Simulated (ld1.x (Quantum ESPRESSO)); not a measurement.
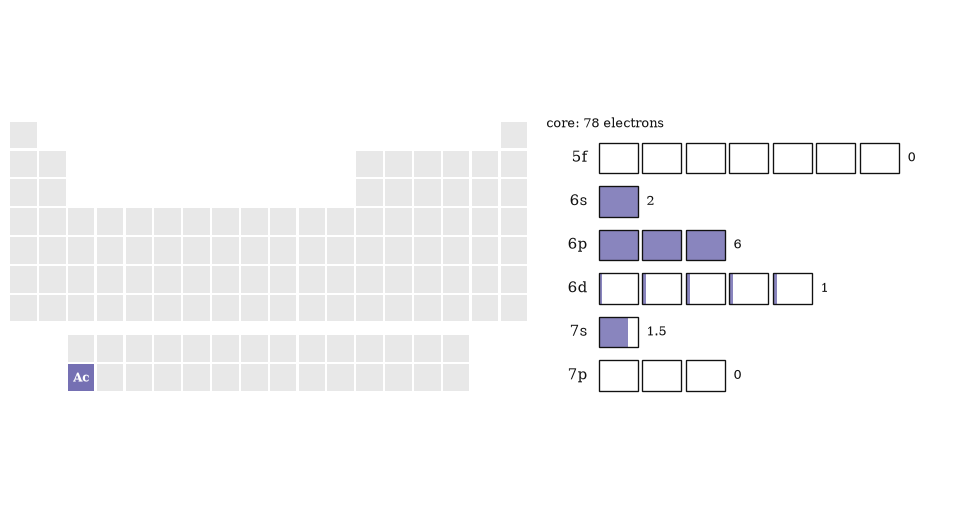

Left, the place of actinium in the periodic table; right, the valence shells of the reference configuration: a box for each of the 2l + 1 orbitals, shaded by the share of the shell that is filled, with the electron count at the right.

# Pseudopotential generation for Ac (part 1 of 3)

System: actinium (Ac, Z = 89), core [Xe] 4f14 5d10, reference valence 5f0 6s2 6p6 6d1 7s1.5 7p0 (an ion of charge +0.5), valence charge 11.
Method: PAW potential, LDA (PZ), fully relativistic, made with ld1.x (Quantum ESPRESSO) 7.5.

## The program's output
```
     Program LD1 v.7.5
     --------------------------- All-electron run ----------------------------

     Ac
     dirac relativistic calculation

     atomic number is 89.00
     dft =PZ   lsd =0 sic =0 latt =0  beta=0.20 tr2=1.0E-14
     Exchange-correlation= PZ
                           (   1   1   0   0   0   0   0)
     mesh =1289 r(mesh) = 100.62127 a.u. xmin = -7.00 dx = 0.01250
     1 Ry =  13.60569312 eV, c = 137.03599908

     n l j   nl                  e(Ry)          e(Ha)          e(eV)
     Spin orbit split results
     1 0 0.5 1S 1( 2.00)     -7850.6676     -3925.3338   -106813.7738
     2 0 0.5 2S 1( 2.00)     -1447.9829      -723.9915    -19700.8116
     2 1 0.5 2P 1( 2.00)     -1394.8374      -697.4187    -18977.7297
     2 1 1.5 2P 1( 4.00)     -1156.1098      -578.0549    -15729.6745
     3 0 0.5 3S 1( 2.00)      -361.1149      -180.5575     -4913.2188
     3 1 0.5 3P 1( 2.00)      -336.9896      -168.4948     -4584.9764
     3 1 1.5 3P 1( 4.00)      -282.4853      -141.2427     -3843.4084
     4 0 0.5 4S 1( 2.00)       -89.7902       -44.8951     -1221.6579
     4 1 0.5 4P 1( 2.00)       -79.0497       -39.5249     -1075.5265
     4 1 1.5 4P 1( 4.00)       -65.0681       -32.5341      -885.2972
     3 2 1.5 3D 1( 4.00)      -243.7809      -121.8905     -3316.8083
     3 2 2.5 3D 1( 6.00)      -232.5338      -116.2669     -3163.7838
     5 0 0.5 5S 1( 2.00)       -19.4354        -9.7177      -264.4321
     5 1 0.5 5P 1( 2.00)       -15.3857        -7.6929      -209.3337
     5 1 1.5 5P 1( 4.00)       -12.2277        -6.1138      -166.3659
     4 2 1.5 4D 1( 4.00)       -47.8149       -23.9074      -650.5548
     4 2 2.5 4D 1( 6.00)       -45.2238       -22.6119      -615.3016
     6 0 0.5 6S 1( 2.00)        -3.1871        -1.5935       -43.3623
     5 2 1.5 5D 1( 4.00)        -6.3370        -3.1685       -86.2189
     5 2 2.5 5D 1( 6.00)        -5.8809        -2.9405       -80.0143
     4 3 2.5 4F 1( 6.00)       -22.5899       -11.2950      -307.3515
     4 3 3.5 4F 1( 8.00)       -21.9372       -10.9686      -298.4713
     6 1 0.5 6P 1( 2.00)        -2.0620        -1.0310       -28.0556
     6 1 1.5 6P 1( 4.00)        -1.5619        -0.7810       -21.2508
     5 3 2.5 5F 1( 0.00)        -0.2193        -0.1097        -2.9839
     5 3 3.5 5F 1( 0.00)        -0.1876        -0.0938        -2.5526
     6 2 1.5 6D 1( 0.40)        -0.3791        -0.1896        -5.1580
     6 2 2.5 6D 1( 0.60)        -0.3481        -0.1741        -4.7365
     7 0 0.5 7S 1( 1.50)        -0.4726        -0.2363        -6.4301
     7 1 0.5 7P 1( 0.00)        -0.2727        -0.1363        -3.7097
     7 1 1.5 7P 1( 0.00)        -0.2221        -0.1110        -3.0213
     Averaged results
     1 0     1S 1( 2.00)     -7850.6676     -3925.3338   -106813.7738
     2 0     2S 1( 2.00)     -1447.9829      -723.9915    -19700.8116
     2 1     2P 1( 6.00)     -1235.6856      -617.8428    -16812.3596
     3 0     3S 1( 2.00)      -361.1149      -180.5575     -4913.2188
     3 1     3P 1( 6.00)      -300.6534      -150.3267     -4090.5978
     4 0     4S 1( 2.00)       -89.7902       -44.8951     -1221.6579
     4 1     4P 1( 6.00)       -69.7287       -34.8643      -948.7070
     3 2     3D 1(10.00)      -237.0327      -118.5163     -3224.9936
     5 0     5S 1( 2.00)       -19.4354        -9.7177      -264.4321
     5 1     5P 1( 6.00)       -13.2804        -6.6402      -180.6885
     4 2     4D 1(10.00)       -46.2603       -23.1301      -629.4029
     6 0     6S 1( 2.00)        -3.1871        -1.5935       -43.3623
     5 2     5D 1(10.00)        -6.0634        -3.0317       -82.4961
     4 3     4F 1(14.00)       -22.2170       -11.1085      -302.2771
     6 1     6P 1( 6.00)        -1.7286        -0.8643       -23.5191
     5 3     5F 1( 0.00)        -0.2012        -0.1006        -2.7374
     6 2     6D 1( 1.00)        -0.3605        -0.1803        -4.9051
     7 0     7S 1( 1.50)        -0.4726        -0.2363        -6.4301
     7 1     7P 1( 0.00)        -0.2389        -0.1195        -3.2508

     final scf error:  4.8E-15 reached in  30 iterations

     Etot =  -51545.638848 Ry,  -25772.819424 Ha, -701314.143995 eV

     Ekin =   62154.241950 Ry,   31077.120975 Ha,  845651.542259 eV
     Encl = -132181.473991 Ry,  -66090.736995 Ha,-1798420.571662 eV
     Eh   =   19356.004936 Ry,    9678.002468 Ha,  263351.863241 eV
     Exc  =    -874.411743 Ry,    -437.205871 Ha,  -11896.977833 eV

     normalization and overlap integrals

     s(1S/1S) =  1.000000  <r> =   0.0143  <r2> =    0.0003  r(max) =   0.0086
     s(2S/2S) =  1.000000  <r> =   0.0594  <r2> =    0.0043  r(max) =   0.0510
     s(2P/2P) =  1.000000  <r> =   0.0483  <r2> =    0.0030  r(max) =   0.0373
     s(2P/2P) =  1.000000  <r> =   0.0582  <r2> =    0.0041  r(max) =   0.0456
     s(3S/3S) =  1.000000  <r> =   0.1547  <r2> =    0.0275  r(max) =   0.1439
     s(3P/3P) =  1.000000  <r> =   0.1456  <r2> =    0.0248  r(max) =   0.1335
     s(3P/3P) =  1.000000  <r> =   0.1633  <r2> =    0.0310  r(max) =   0.1513
     s(4S/4S) =  1.000000  <r> =   0.3377  <r2> =    0.1289  r(max) =   0.3203
     s(4P/4P) =  1.000000  <r> =   0.3366  <r2> =    0.1291  r(max) =   0.3163
     s(4P/4P) =  1.000000  <r> =   0.3727  <r2> =    0.1578  r(max) =   0.3495
     s(3D/3D) =  1.000000  <r> =   0.1411  <r2> =    0.0234  r(max) =   0.1164
     s(3D/3D) =  1.000000  <r> =   0.1464  <r2> =    0.0250  r(max) =   0.1208
     s(5S/5S) =  1.000000  <r> =   0.7143  <r2> =    0.5707  r(max) =   0.6780
     s(5P/5P) =  1.000000  <r> =   0.7474  <r2> =    0.6276  r(max) =   0.6951
     s(5P/5P) =  1.000000  <r> =   0.8282  <r2> =    0.7704  r(max) =   0.7683
     s(4D/4D) =  1.000000  <r> =   0.3712  <r2> =    0.1589  r(max) =   0.3409
     s(4D/4D) =  1.000000  <r> =   0.3822  <r2> =    0.1682  r(max) =   0.3495
     s(6S/6S) =  1.000000  <r> =   1.6001  <r2> =    2.8614  r(max) =   1.4533
     s(5D/5D) =  1.000000  <r> =   0.9452  <r2> =    1.0164  r(max) =   0.8491
     s(5D/5D) =  1.000000  <r> =   0.9750  <r2> =    1.0818  r(max) =   0.8705
     s(4F/4F) =  1.000000  <r> =   0.3762  <r2> =    0.1666  r(max) =   0.3009
     s(4F/4F) =  1.000000  <r> =   0.3817  <r2> =    0.1715  r(max) =   0.3046
     s(6P/6P) =  1.000000  <r> =   1.8054  <r2> =    3.6670  r(max) =   1.6062
     s(6P/6P) =  1.000000  <r> =   2.0466  <r2> =    4.7195  r(max) =   1.7974
     s(5F/5F) =  1.000000  <r> =   1.9819  <r2> =    5.2734  r(max) =   1.2509
     s(5F/5F) =  1.000000  <r> =   2.0916  <r2> =    5.9666  r(max) =   1.2826
     s(6D/6D) =  1.000000  <r> =   3.2583  <r2> =   12.4086  r(max) =   2.5507
     s(6D/6D) =  1.000000  <r> =   3.4158  <r2> =   13.6407  r(max) =   2.6815
     s(7S/7S) =  1.000000  <r> =   4.1345  <r2> =   19.1557  r(max) =   3.6651
     s(7P/7P) =  1.000000  <r> =   5.1391  <r2> =   29.7051  r(max) =   4.4766
     s(7P/7P) =  1.000000  <r> =   5.7644  <r2> =   37.3220  r(max) =   5.0727

     ------------------------ End of All-electron run ------------------------

     --------------------- Generating PAW atomic setup --------------------

      Generating local potential from pseudized AE potential:
      Matching radius rcloc =   2.4000
      Enforcing V''(0)=0 (lloc=-2)

      Local pseudo, rcloc= 2.426 Estimated cut-off energy=     5.42 Ry

      Computing core charge for nlcc:

       r > 1.87 : true rho core
      Core charge pseudized with two Bessel functions
      Integrated core pseudo-charge :   7.16

     Fully relativistic calculation: |psi|^2

     Wfc 6S LC norm =  0.99975565 SC norm =  0.00024433 missing  0.00000001
     Speed at rcutus      0.409 a.u.,  v/c =  0.002984,  (v/c)^2 = -0.00000891

     Wfc 7S LC norm =  0.99996350 SC norm =  0.00003481 missing  0.00000169
     Speed at rcutus      0.236 a.u.,  v/c =  0.001719,  (v/c)^2 =  0.00000295

     Wfc 6P LC norm =  0.99980850 SC norm =  0.00019147 missing  0.00000003
     Speed at rcutus      0.264 a.u.,  v/c =  0.001928,  (v/c)^2 = -0.00000372

     Wfc 6P LC norm =  0.99985016 SC norm =  0.00014959 missing  0.00000024
     Speed at rcutus      0.222 a.u.,  v/c =  0.001623,  (v/c)^2 = -0.00000263

     Wfc 7P LC norm =  0.99997694 SC norm =  0.00002280 missing  0.00000025
     Speed at rcutus      0.327 a.u.,  v/c =  0.002389,  (v/c)^2 =  0.00000571

     Wfc 7P LC norm =  0.99998123 SC norm =  0.00001650 missing  0.00000227
     Speed at rcutus      0.202 a.u.,  v/c =  0.001474,  (v/c)^2 =  0.00000217

     Wfc 6D LC norm =  0.99994245 SC norm =  0.00005752 missing  0.00000003
     Speed at rcutus      0.436 a.u.,  v/c =  0.003183,  (v/c)^2 =  0.00001013

     Wfc 6D LC norm =  0.99994798 SC norm =  0.00004899 missing  0.00000303
     Speed at rcutus      0.451 a.u.,  v/c =  0.003288,  (v/c)^2 =  0.00001081

     Wfc 5F LC norm =  0.99981794 SC norm =  0.00018204 missing  0.00000002
     Speed at rcutus      0.784 a.u.,  v/c =  0.005719,  (v/c)^2 =  0.00003270

     Wfc 5F LC norm =  0.99983075 SC norm =  0.00016805 missing  0.00000121
     Speed at rcutus      0.796 a.u.,  v/c =  0.005809,  (v/c)^2 =  0.00003374
      Wfc-us  6S rcutus= 2.141  Estimated cut-off energy=    11.53 Ry
      Wfc-us  7S rcutus= 2.141  Estimated cut-off energy=    21.23 Ry
      Wfc-us  6P rcutus= 3.038  Estimated cut-off energy=     9.47 Ry
      Wfc-us  6P rcutus= 3.038  Estimated cut-off energy=     9.21 Ry
      Wfc-us  7P rcutus= 3.038  Estimated cut-off energy=    17.66 Ry
      Wfc-us  7P rcutus= 3.038  Estimated cut-off energy=    16.81 Ry
      Wfc-us  6D rcutus= 3.358  Estimated cut-off energy=    10.15 Ry
      Wfc-us  6D rcutus= 3.358  Estimated cut-off energy=    10.09 Ry
      Wfc-us  6D rcutus= 3.358  Estimated cut-off energy=    19.23 Ry
      Wfc-us  6D rcutus= 3.358  Estimated cut-off energy=    18.99 Ry
      Wfc-us  5F rcutus= 2.251  Estimated cut-off energy=    31.01 Ry
      Wfc-us  5F rcutus= 2.251  Estimated cut-off energy=    30.94 Ry
      Wfc-us  5F rcutus= 2.251  Estimated cut-off energy=    31.48 Ry
      Wfc-us  5F rcutus= 2.251  Estimated cut-off energy=    31.32 Ry

     Required augmentation: BESSEL   radius:    1.950000
     Suggested rho cutoff for augmentation:  40.17 Ry

     Estimated PAW energy = -922.321624 Ryd

     The PAW screened D coefficients
     3.09216     1.03414     0.00000     0.00000     0.00000     0.00000
     0.00000     0.00000     0.00000     0.00000     0.00000     0.00000
     0.00000     0.00000
     1.03414     0.35436     0.00000     0.00000     0.00000     0.00000
     0.00000     0.00000     0.00000     0.00000     0.00000     0.00000
     0.00000     0.00000
     0.00000     0.00000    -0.58018     0.00000     0.48199     0.00000
     0.00000     0.00000     0.00000     0.00000     0.00000     0.00000
     0.00000     0.00000
     0.00000     0.00000     0.00000     0.30783     0.00000     0.40277
     0.00000     0.00000     0.00000     0.00000     0.00000     0.00000
     0.00000     0.00000
     0.00000     0.00000     0.48199     0.00000     0.13425     0.00000
     0.00000     0.00000     0.00000     0.00000     0.00000     0.00000
     0.00000     0.00000
     0.00000     0.00000     0.00000     0.40277     0.00000     0.15389
     0.00000     0.00000     0.00000     0.00000     0.00000     0.00000
     0.00000     0.00000
     0.00000     0.00000     0.00000     0.00000     0.00000     0.00000
     0.09144     0.00000     0.23701     0.00000     0.00000     0.00000
     0.00000     0.00000
     0.00000     0.00000     0.00000     0.00000     0.00000     0.00000
     0.00000     0.11663     0.00000     0.23638     0.00000     0.00000
     0.00000     0.00000
     0.00000     0.00000     0.00000     0.00000     0.00000     0.00000
     0.23701     0.00000    -0.18134     0.00000     0.00000     0.00000
     0.00000     0.00000
     0.00000     0.00000     0.00000     0.00000     0.00000     0.00000
     0.00000     0.23638     0.00000    -0.06861     0.00000     0.00000
     0.00000     0.00000
     0.00000     0.00000     0.00000     0.00000     0.00000     0.00000
     0.00000     0.00000     0.00000     0.00000    -1.20338     0.00000
     0.40136     0.00000
     0.00000     0.00000     0.00000     0.00000     0.00000     0.00000
     0.00000     0.00000     0.00000     0.00000     0.00000    -1.13766
     0.00000     0.36743
     0.00000     0.00000     0.00000     0.00000     0.00000     0.00000
     0.00000     0.00000     0.00000     0.00000     0.40136     0.00000
     0.70291     0.00000
     0.00000     0.00000     0.00000     0.00000     0.00000     0.00000
     0.00000     0.00000     0.00000     0.00000     0.00000     0.36743
     0.00000     0.71973

     The PAW descreened D coefficients (US)
    -0.95903    -0.37275     0.00000     0.00000     0.00000     0.00000
     0.00000     0.00000     0.00000     0.00000     0.00000     0.00000
     0.00000     0.00000
    -0.37275    -0.14812     0.00000     0.00000     0.00000     0.00000
     0.00000     0.00000     0.00000     0.00000     0.00000     0.00000
     0.00000     0.00000
     0.00000     0.00000     0.64897     0.00000    -0.80089     0.00000
     0.00000     0.00000     0.00000     0.00000     0.00000     0.00000
     0.00000     0.00000
     0.00000     0.00000     0.00000     0.20299     0.00000    -0.40678
     0.00000     0.00000     0.00000     0.00000     0.00000     0.00000
     0.00000     0.00000
     0.00000     0.00000    -0.80089     0.00000    -1.49864     0.00000
     0.00000     0.00000     0.00000     0.00000     0.00000     0.00000
     0.00000     0.00000
     0.00000     0.00000     0.00000    -0.40678     0.00000    -0.50669
     0.00000     0.00000     0.00000     0.00000     0.00000     0.00000
     0.00000     0.00000
     0.00000     0.00000     0.00000     0.00000     0.00000     0.00000
     0.16678     0.00000    -0.48160     0.00000     0.00000     0.00000
     0.00000     0.00000
     0.00000     0.00000     0.00000     0.00000     0.00000     0.00000
     0.00000     0.09763     0.00000    -0.39925     0.00000     0.00000
     0.00000     0.00000
     0.00000     0.00000     0.00000     0.00000     0.00000     0.00000
    -0.48160     0.00000    -2.01976     0.00000     0.00000     0.00000
     0.00000     0.00000
     0.00000     0.00000     0.00000     0.00000     0.00000     0.00000
     0.00000    -0.39925     0.00000    -1.67262     0.00000     0.00000
     0.00000     0.00000
     0.00000     0.00000     0.00000     0.00000     0.00000     0.00000
     0.00000     0.00000     0.00000     0.00000     0.72465     0.00000
     1.76876     0.00000
     0.00000     0.00000     0.00000     0.00000     0.00000     0.00000
     0.00000     0.00000     0.00000     0.00000     0.00000     0.62582
     0.00000     1.69985
     0.00000     0.00000     0.00000     0.00000     0.00000     0.00000
     0.00000     0.00000     0.00000     0.00000     1.76876     0.00000
     1.31391     0.00000
     0.00000     0.00000     0.00000     0.00000     0.00000     0.00000
     0.00000     0.00000     0.00000     0.00000     0.00000     1.69985
     0.00000     1.35738

     ------------------- End of pseudopotential generation -------------------
```

(Continued in part 2.) Outcome of the run: generated.

Time and hardware: the calculation behind this took 5.6 s of wall time on one thread (processor not recorded).
